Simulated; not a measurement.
# CH4Cl2Si: molecular dynamics (part 5 of 5)

CH4Cl2Si; RKS PBE/6-31G*. It belongs to a series of runs on one base structure; here: dynamics from the highest image of the converged band.

Geometry of the input (Å):
```
Si -0.5442  -0.0934  0.4020
H  0.9470  -0.1521  1.2890
Cl 2.2675  0.2635  0.6638
C  -0.9147  1.4849  -0.5727
H  -1.9953  1.5322  -0.8024
H  -0.6421  2.3744  0.0195
H  -0.3658  1.5047  -1.5297
Cl -0.8754  -1.6411  -0.9696
```

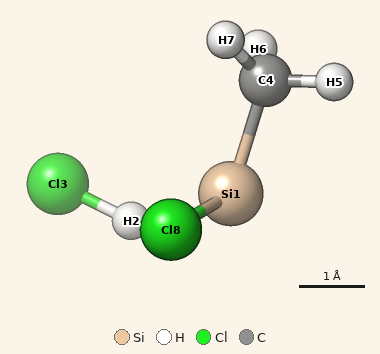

Fig. 1: The geometry at step 175 of the log (ball-and-stick view, seen at a tilt; atoms are numbered from 1 in the order of the input).

## Trajectory as extended XYZ, continued
```
8
Properties=species:S:1:pos:R:3:forces:R:3 step=151 time_fs=75.5 energy=-34007.87178 temperature=175.3
Si   -0.7029   -0.0404    0.3890   -0.0755   0.6811   0.6276
H     1.2561   -0.1159    1.3317    0.2014   0.1256  -0.2870
Cl    2.4336    0.1781    0.6939   -0.1644  -0.0605   0.2449
C    -1.1966    1.4854   -0.6605   -1.1899   0.2960   0.2625
H    -2.3092    1.7374   -0.5674    0.7746  -0.6727  -0.0841
H    -0.7649    2.4049   -0.2058    0.4162  -0.2653  -0.4457
H    -0.9945    1.3284   -1.7394    0.1602   0.4010   0.2333
Cl   -0.7987   -1.6005   -0.9552   -0.1226  -0.5053  -0.5516
8
Properties=species:S:1:pos:R:3:forces:R:3 step=153 time_fs=76.5 energy=-34007.86833 temperature=170.9
Si   -0.7074   -0.0381    0.3860   -0.0143   0.6105   0.6857
H     1.2467   -0.1230    1.3349    0.3609   0.1842  -0.4073
Cl    2.4379    0.1776    0.6945   -0.3653  -0.1137   0.3490
C    -1.2002    1.4836   -0.6599   -0.9479   0.5695   0.7479
H    -2.3023    1.7362   -0.5662    0.5274  -0.6146  -0.0587
H    -0.7626    2.4053   -0.1911    0.3029  -0.4854  -0.5837
H    -0.9989    1.3327   -1.7261    0.2591   0.3546  -0.1792
Cl   -0.7981   -1.6012   -0.9545   -0.1228  -0.5051  -0.5537
8
Properties=species:S:1:pos:R:3:forces:R:3 step=155 time_fs=77.5 energy=-34007.86977 temperature=172.8
Si   -0.7120   -0.0355    0.3832    0.0439   0.5301   0.7295
H     1.2407   -0.1285    1.3342    0.4543   0.2217  -0.4756
Cl    2.4422    0.1771    0.6951   -0.4887  -0.1470   0.4080
C    -1.2046    1.4823   -0.6586   -0.5252   0.6628   1.0799
H    -2.2905    1.7291   -0.5656    0.0844  -0.4844  -0.0136
H    -0.7575    2.4012   -0.1819    0.2165  -0.5752  -0.6361
H    -1.0008    1.3403   -1.7145    0.3383   0.2922  -0.5411
Cl   -0.7975   -1.6020   -0.9539   -0.1235  -0.5002  -0.5511
8
Properties=species:S:1:pos:R:3:forces:R:3 step=157 time_fs=78.5 energy=-34007.87744 temperature=182.7
Si   -0.7166   -0.0327    0.3806    0.0944   0.4399   0.7591
H     1.2391   -0.1318    1.3290    0.4854   0.2369  -0.4912
Cl    2.4463    0.1765    0.6959   -0.5346  -0.1595   0.4231
C    -1.2094    1.4815   -0.6565    0.0178   0.5586   1.1039
H    -2.2779    1.7174   -0.5651   -0.4689  -0.3066   0.0410
H    -0.7502    2.3916   -0.1787    0.1679  -0.5136  -0.5890
H    -0.9995    1.3507   -1.7079    0.3630   0.2353  -0.7023
Cl   -0.7970   -1.6029   -0.9535   -0.1251  -0.4910  -0.5445
8
Properties=species:S:1:pos:R:3:forces:R:3 step=160 time_fs=80.0 energy=-34007.90269 temperature=215.2
Si   -0.7234   -0.0284    0.3773    0.1495   0.2875   0.7812
H     1.2452   -0.1325    1.3125    0.4172   0.2166  -0.4195
Cl    2.4522    0.1756    0.6972   -0.4578  -0.1393   0.3673
C    -1.2164    1.4810   -0.6519    0.6983   0.1495   0.4948
H    -2.2690    1.6949   -0.5634   -1.0999  -0.0519   0.1005
H    -0.7363    2.3687   -0.1840    0.1661  -0.1635  -0.3471
H    -0.9913    1.3704   -1.7101    0.2558   0.1719  -0.4486
Cl   -0.7962   -1.6046   -0.9532   -0.1291  -0.4708  -0.5286
8
Properties=species:S:1:pos:R:3:forces:R:3 step=162 time_fs=81.0 energy=-34007.92456 temperature=243.1
Si   -0.7278   -0.0253    0.3755    0.1710   0.1774   0.7857
H     1.2543   -0.1304    1.2964    0.2895   0.1739  -0.3126
Cl    2.4560    0.1749    0.6982   -0.3066  -0.0993   0.2802
C    -1.2205    1.4809   -0.6482    0.7692  -0.1429  -0.1503
H    -2.2752    1.6789   -0.5612   -1.0897   0.0471   0.1014
H    -0.7250    2.3510   -0.1920    0.1912   0.1697  -0.1155
H    -0.9826    1.3857   -1.7174    0.1076   0.1274  -0.0742
Cl   -0.7957   -1.6058   -0.9532   -0.1323  -0.4534  -0.5147
8
Properties=species:S:1:pos:R:3:forces:R:3 step=164 time_fs=82.0 energy=-34007.93889 temperature=261.4
Si   -0.7322   -0.0222    0.3739    0.1820   0.0651   0.7853
H     1.2661   -0.1267    1.2773    0.0923   0.1097  -0.1665
Cl    2.4597    0.1742    0.6993   -0.0770  -0.0393   0.1577
C    -1.2240    1.4807   -0.6446    0.4904  -0.3322  -0.7515
H    -2.2916    1.6634   -0.5581   -0.6875   0.0878   0.0717
H    -0.7120    2.3349   -0.2012    0.1943   0.4750   0.1100
H    -0.9728    1.4022   -1.7254   -0.0593   0.0668   0.2915
Cl   -0.7952   -1.6072   -0.9533   -0.1352  -0.4329  -0.4982
8
Properties=species:S:1:pos:R:3:forces:R:3 step=166 time_fs=83.0 energy=-34007.93505 temperature=256.4
Si   -0.7366   -0.0190    0.3725    0.1865  -0.0451   0.7816
H     1.2789   -0.1219    1.2567   -0.1630   0.0303   0.0030
Cl    2.4634    0.1735    0.7005    0.2132   0.0352   0.0123
C    -1.2270    1.4802   -0.6416    0.0605  -0.3504  -1.1521
H    -2.3145    1.6486   -0.5542   -0.0753   0.1053   0.0283
H    -0.6971    2.3233   -0.2093    0.1236   0.6442   0.2695
H    -0.9637    1.4193   -1.7306   -0.2082  -0.0107   0.5362
Cl   -0.7948   -1.6087   -0.9535   -0.1373  -0.4088  -0.4789
8
Properties=species:S:1:pos:R:3:forces:R:3 step=169 time_fs=84.5 energy=-34007.89977 temperature=211.4
Si   -0.7430   -0.0144    0.3710    0.1959  -0.1986   0.7692
H     1.2941   -0.1144    1.2262   -0.5606  -0.0861   0.2371
Cl    2.4690    0.1725    0.7022    0.6527   0.1447  -0.1917
C    -1.2316    1.4790   -0.6389   -0.3771  -0.0413  -1.2429
H    -2.3484    1.6285   -0.5481    0.7450   0.1500  -0.0270
H    -0.6732    2.3172   -0.2165   -0.1722   0.5362   0.3256
H    -0.9539    1.4445   -1.7288   -0.3454  -0.1409   0.5724
Cl   -0.7943   -1.6112   -0.9541   -0.1384  -0.3640  -0.4427
8
Properties=species:S:1:pos:R:3:forces:R:3 step=171 time_fs=85.5 energy=-34007.87462 temperature=179.2
Si   -0.7471   -0.0113    0.3704    0.2135  -0.2908   0.7529
H     1.2982   -0.1102    1.2085   -0.7290  -0.1322   0.3262
Cl    2.4730    0.1719    0.7033    0.8340   0.1879  -0.2676
C    -1.2351    1.4781   -0.6383   -0.4050   0.2900  -0.9984
H    -2.3633    1.6168   -0.5442    1.0317   0.2015  -0.0461
H    -0.6589    2.3197   -0.2175   -0.4447   0.2913   0.2702
H    -0.9514    1.4598   -1.7208   -0.3622  -0.2205   0.3749
Cl   -0.7940   -1.6129   -0.9547   -0.1383  -0.3272  -0.4122
8
Properties=species:S:1:pos:R:3:forces:R:3 step=173 time_fs=86.5 energy=-34007.86134 temperature=162.1
Si   -0.7512   -0.0084    0.3700    0.2453  -0.3749   0.7263
H     1.2954   -0.1073    1.1937   -0.7435  -0.1346   0.3326
Cl    2.4772    0.1713    0.7043    0.8456   0.1891  -0.2668
C    -1.2388    1.4774   -0.6386   -0.2529   0.5994  -0.6018
H    -2.3684    1.6071   -0.5408    1.0577   0.2644  -0.0482
H    -0.6488    2.3250   -0.2160   -0.6940   0.0236   0.1905
H    -0.9523    1.4731   -1.7093   -0.3203  -0.2830   0.0427
Cl   -0.7937   -1.6148   -0.9553   -0.1380  -0.2839  -0.3753
8
Properties=species:S:1:pos:R:3:forces:R:3 step=175 time_fs=87.5 energy=-34007.86216 temperature=163.0
Si   -0.7553   -0.0056    0.3698    0.2920  -0.4523   0.6869
H     1.2855   -0.1057    1.1822   -0.5963  -0.0936   0.2618
Cl    2.4816    0.1707    0.7052    0.6796   0.1487  -0.1945
C    -1.2427    1.4773   -0.6393    0.0360   0.8047  -0.1686
H    -2.3636    1.5999   -0.5378    0.8220   0.3318  -0.0326
H    -0.6453    2.3305   -0.2125   -0.8579  -0.1826   0.1211
H    -0.9562    1.4836   -1.6974   -0.2372  -0.3224  -0.3426
Cl   -0.7935   -1.6167   -0.9561   -0.1382  -0.2342  -0.3315
8
Properties=species:S:1:pos:R:3:forces:R:3 step=178 time_fs=89.0 energy=-34007.87680 temperature=181.7
Si   -0.7611   -0.0017    0.3700    0.3812  -0.5580   0.6036
H     1.2609   -0.1047    1.1691   -0.1960   0.0136   0.0806
Cl    2.4886    0.1700    0.7066    0.2270   0.0450  -0.0183
C    -1.2484    1.4782   -0.6405    0.6541   0.8427   0.2472
H    -2.3431    1.5952   -0.5338    0.0592   0.4226   0.0197
H    -0.6555    2.3354   -0.2054   -0.8749  -0.2793   0.0731
H    -0.9661    1.4935   -1.6866   -0.1103  -0.3376  -0.7514
Cl   -0.7932   -1.6197   -0.9574   -0.1403  -0.1491  -0.2546
8
Properties=species:S:1:pos:R:3:forces:R:3 step=180 time_fs=90.0 energy=-34007.88628 temperature=193.9
Si   -0.7648    0.0007    0.3704    0.4423  -0.6203   0.5362
H     1.2416   -0.1040    1.1616    0.0822   0.0863  -0.0387
Cl    2.4933    0.1695    0.7074   -0.0946  -0.0246   0.0956
C    -1.2516    1.4797   -0.6411    1.0647   0.6940   0.2122
H    -2.3277    1.5970   -0.5310   -0.5519   0.4558   0.0592
H    -0.6728    2.3354   -0.1996   -0.7261  -0.1820   0.0874
H    -0.9742    1.4961   -1.6878   -0.0736  -0.3218  -0.7528
Cl   -0.7931   -1.6218   -0.9584   -0.1430  -0.0874  -0.1989
8
Properties=species:S:1:pos:R:3:forces:R:3 step=182 time_fs=91.0 energy=-34007.89485 temperature=205.0
Si   -0.7684    0.0029    0.3710    0.4934  -0.6726   0.4645
H     1.2230   -0.1025    1.1538    0.3116   0.1444  -0.1313
Cl    2.4980    0.1691    0.7083   -0.3663  -0.0800   0.1834
C    -1.2540    1.4818   -0.6416    1.2579   0.4468  -0.0658
H    -2.3175    1.6032   -0.5277   -0.9947   0.4414   0.0771
H    -0.6969    2.3338   -0.1930   -0.4712   0.0295   0.1355
H    -0.9830    1.4957   -1.6960   -0.0841  -0.2856  -0.5202
Cl   -0.7930   -1.6239   -0.9594   -0.1466  -0.0240  -0.1432
8
Properties=species:S:1:pos:R:3:forces:R:3 step=184 time_fs=92.0 energy=-34007.90506 temperature=218.1
Si   -0.7718    0.0048    0.3717    0.5260  -0.7102   0.3930
H     1.2074   -0.0996    1.1447    0.4760   0.1828  -0.1898
Cl    2.5026    0.1686    0.7093   -0.5652  -0.1172   0.2400
C    -1.2554    1.4842   -0.6421    1.0584   0.1715  -0.4534
H    -2.3165    1.6135   -0.5236   -1.0662   0.3588   0.0517
H    -0.7255    2.3324   -0.1851   -0.1607   0.3027   0.1982
H    -0.9926    1.4925   -1.7092   -0.1178  -0.2272  -0.1490
Cl   -0.7929   -1.6260   -0.9605   -0.1504   0.0388  -0.0908
8
Properties=species:S:1:pos:R:3:forces:R:3 step=187 time_fs=93.5 energy=-34007.91721 temperature=233.7
Si   -0.7766    0.0072    0.3731    0.5307  -0.7310   0.2932
H     1.1928   -0.0920    1.1276    0.6045   0.2033  -0.2154
Cl    2.5093    0.1678    0.7108   -0.7206  -0.1396   0.2708
C    -1.2561    1.4880   -0.6437    0.1350  -0.0779  -0.8683
H    -2.3330    1.6349   -0.5168   -0.4877   0.1149  -0.0636
H    -0.7705    2.3366   -0.1697    0.2387   0.6062   0.2226
H    -1.0093    1.4839   -1.7305   -0.1454  -0.1029   0.3845
Cl   -0.7929   -1.6291   -0.9621   -0.1553   0.1270  -0.0239
8
Properties=species:S:1:pos:R:3:forces:R:3 step=189 time_fs=94.5 energy=-34007.91634 temperature=232.6
Si   -0.7795    0.0086    0.3741    0.5049  -0.7183   0.2342
H     1.1901   -0.0845    1.1137    0.6185   0.1943  -0.1961
Cl    2.5134    0.1672    0.7119   -0.7323  -0.1348   0.2607
C    -1.2562    1.4905   -0.6455   -0.5475  -0.0185  -0.8596
H    -2.3506    1.6509   -0.5128    0.0697  -0.0811  -0.1547
H    -0.7982    2.3461   -0.1567    0.3664   0.5868   0.1207
H    -1.0221    1.4768   -1.7408   -0.1225  -0.0077   0.5841
Cl   -0.7929   -1.6311   -0.9632   -0.1571   0.1794   0.0107
8
Properties=species:S:1:pos:R:3:forces:R:3 step=191 time_fs=95.5 energy=-34007.90882 temperature=223.0
Si   -0.7823    0.0096    0.3752    0.4608  -0.6855   0.1813
H     1.1933   -0.0752    1.0979    0.5748   0.1690  -0.1515
Cl    2.5174    0.1665    0.7131   -0.6709  -0.1159   0.2293
C    -1.2569    1.4929   -0.6480   -1.0542   0.2154  -0.5910
H    -2.3677    1.6662   -0.5104    0.5298  -0.2584  -0.2262
H    -0.8224    2.3612   -0.1427    0.3799   0.3657  -0.0850
H    -1.0360    1.4696   -1.7456   -0.0627   0.0840   0.6061
Cl   -0.7930   -1.6331   -0.9643   -0.1576   0.2257   0.0371
8
Properties=species:S:1:pos:R:3:forces:R:3 step=193 time_fs=96.5 energy=-34007.89797 temperature=209.0
Si   -0.7849    0.0105    0.3764    0.4046  -0.6356   0.1331
H     1.2019   -0.0642    1.0807    0.4672   0.1290  -0.0847
Cl    2.5212    0.1659    0.7144   -0.5325  -0.0838   0.1780
C    -1.2583    1.4956   -0.6510   -1.3361   0.5232  -0.1280
H    -2.3798    1.6790   -0.5100    0.7930  -0.3910  -0.2641
H    -0.8430    2.3797   -0.1295    0.3328   0.0307  -0.3414
H    -1.0505    1.4632   -1.7448    0.0280   0.1613   0.4508
Cl   -0.7931   -1.6350   -0.9654   -0.1569   0.2662   0.0563
8
Properties=species:S:1:pos:R:3:forces:R:3 step=196 time_fs=98.0 energy=-34007.88203 temperature=188.5
Si   -0.7886    0.0113    0.3782    0.3129  -0.5402   0.0630
H     1.2227   -0.0457    1.0536    0.1720   0.0465   0.0486
Cl    2.5267    0.1649    0.7164   -0.1770  -0.0144   0.0689
C    -1.2625    1.5004   -0.6556   -1.3764   0.8636   0.6676
H    -2.3838    1.6909   -0.5143    0.7615  -0.4818  -0.2515
H    -0.8682    2.4070   -0.1166    0.2688  -0.4255  -0.6619
H    -1.0715    1.4566   -1.7364    0.1933   0.2335  -0.0109
Cl   -0.7934   -1.6378   -0.9670   -0.1551   0.3183   0.0762
8
Properties=species:S:1:pos:R:3:forces:R:3 step=198 time_fs=99.0 energy=-34007.87493 temperature=179.4
Si   -0.7909    0.0116    0.3795    0.2575  -0.4719   0.0132
H     1.2390   -0.0326    1.0360   -0.1045  -0.0160   0.1486
Cl    2.5302    0.1642    0.7177    0.1406   0.0398  -0.0168
C    -1.2667    1.5045   -0.6580   -1.1664   0.8959   1.0537
H    -2.3774    1.6933   -0.5201    0.4632  -0.4673  -0.2002
H    -0.8816    2.4207   -0.1154    0.2699  -0.5793  -0.7582
H    -1.0833    1.4549   -1.7303    0.2941   0.2495  -0.3276
Cl   -0.7936   -1.6395   -0.9680   -0.1544   0.3492   0.0873
8
Properties=species:S:1:pos:R:3:forces:R:3 step=200 time_fs=100.0 energy=-34007.87127 temperature=174.6
Si   -0.7932    0.0118    0.3808    0.2141  -0.4062  -0.0421
H     1.2543   -0.0197    1.0198   -0.4019  -0.0742   0.2419
Cl    2.5338    0.1635    0.7190    0.4728   0.0908  -0.0986
C    -1.2718    1.5093   -0.6597   -0.7834   0.7390   1.1665
H    -2.3665    1.6912   -0.5279   -0.0172  -0.4000  -0.1234
H    -0.8924    2.4290   -0.1214    0.3105  -0.5722  -0.7360
H    -1.0924    1.4556   -1.7272    0.3602   0.2442  -0.5080
Cl   -0.7939   -1.6411   -0.9691   -0.1551   0.3786   0.0998
```

## Key numbers

| quantity | value |
| --- | --- |
| outcome | finished |
| mean temperature over the second half | 198 K |
| trajectory | 200 steps, 100 fs |
| ensemble | nve |
| temperature in the input | 300.0 K |
| time step | 0.5 fs |
| potential energy (last step) | −34007.8713 eV |
| mean-field energy (last step) | −34007.8713 eV |
| largest force (length of the vector) (last step) | 1.588 eV/Å |
| wall time | 8.9 min |
| peak memory | 0.11 GiB |

So short a trajectory is not equilibrated.

Hardware used: one thread of Arm Neoverse V1. The host was shared, and the program was a development build.
